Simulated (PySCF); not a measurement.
C4H10BGeN

```yaml
atoms:
  - { symbol: B, position_ang: [-2.8732, 0.2422, 0.7654] }
  - { symbol: N, position_ang: [-1.6053, 0.6587, 0.3896] }
  - { symbol: C, position_ang: [-1.3380, 1.2596, -0.9057] }
  - { symbol: Ge, position_ang: [-0.0869, 0.5224, 1.4411] }
  - { symbol: C, position_ang: [1.2455, -0.4146, 0.4658] }
  - { symbol: C, position_ang: [2.0812, -1.0054, -0.1737] }
  - { symbol: C, position_ang: [3.0927, -1.7113, -0.9276] }
  - { symbol: H, position_ang: [-3.0118, -0.2455, 1.8231] }
  - { symbol: H, position_ang: [-3.7788, 0.3876, 0.0323] }
  - { symbol: H, position_ang: [-0.7087, 0.5993, -1.5113] }
  - { symbol: H, position_ang: [-0.8052, 2.2091, -0.7849] }
  - { symbol: H, position_ang: [-2.2683, 1.4448, -1.4392] }
  - { symbol: H, position_ang: [-0.4341, -0.1813, 2.7147] }
  - { symbol: H, position_ang: [0.4234, 1.9248, 1.6835] }
  - { symbol: H, position_ang: [4.0622, -1.2349, -0.7852] }
  - { symbol: H, position_ang: [3.1535, -2.7456, -0.5905] }
  - { symbol: H, position_ang: [2.8447, -1.6981, -1.9886] }
```

Geometry: GFN2-xTB.

The calculation used CAM-B3LYP/def2-SVPD, SCF density, gas phase in PySCF.

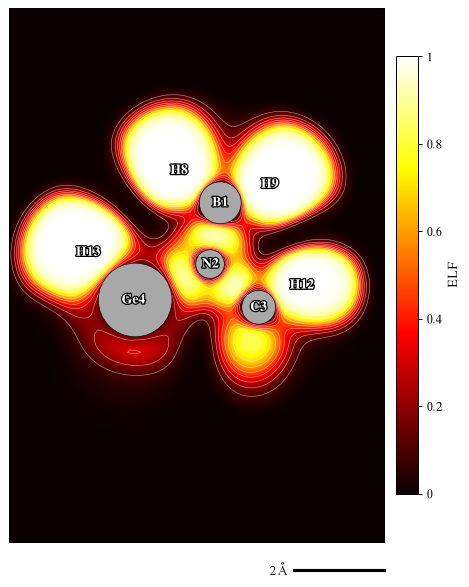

Figure 1. ELF on the plane of atoms N2, Ge4 and H13. Grey discs cover the atomic cores.

**Describe what can be read from this map.**

- The section cuts through B, N, C, Ge and H sites.
- B–N (1.39 Å): the ELF peaks at about 0.90 between the atoms; a polar covalent bond.
- C–N (1.45 Å): the ELF peaks at about 0.95 between the atoms; a covalent bond.
- Ge–N (1.85 Å): the ELF peaks at about 0.90 in the valence shell of N, 0.6 Å from its nucleus, and is about 0.50 at the midpoint.
- C–H (1.09 Å): the ELF climbs to about 1 towards the hydrogen, as it does in any bond to H; a covalent bond by its length.
- B–H (1.17 Å): the ELF climbs to about 1 towards the hydrogen (a covalent bond by its length).

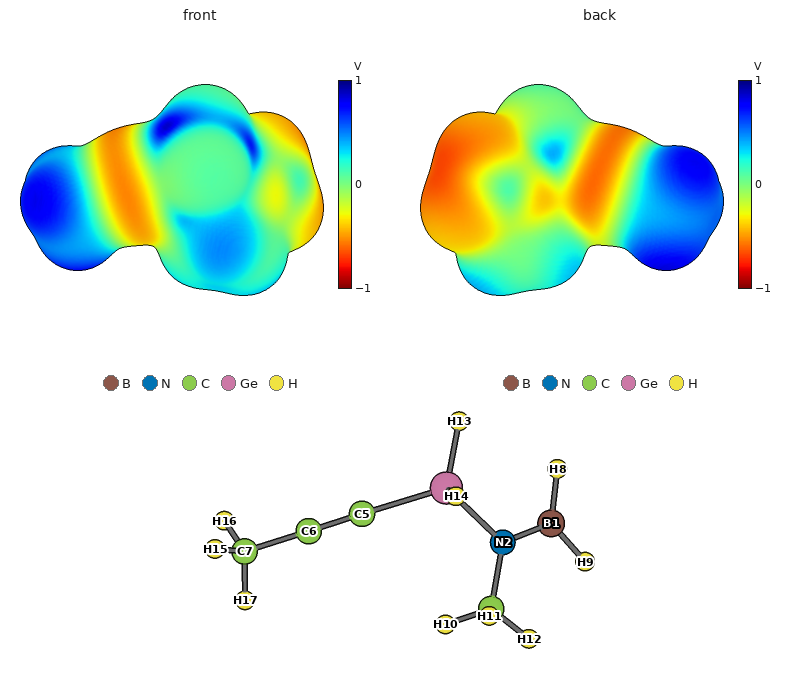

Figure 2. The electrostatic potential painted on the density surface at 0.001 e/bohr³, seen from the front and from behind; the colour scale runs from red (negative) to blue (positive). The bare structure is drawn below in the same view.

**Describe the electrostatic potential map.**

The most negative region (about −0.7 V, or −16 kcal/mol for a unit charge) lies over H8 and H9, the most positive (about +0.8 V, or +18 kcal/mol for a unit charge) over Ge4, H15, H16 and H17.

Run time: the TDDFT CAM-B3LYP/def2-SVPD run behind this (17 atoms in its input) took 2.6 min on one thread of AMD EPYC, with a peak memory of 1.1 GiB. The host was shared with other jobs.
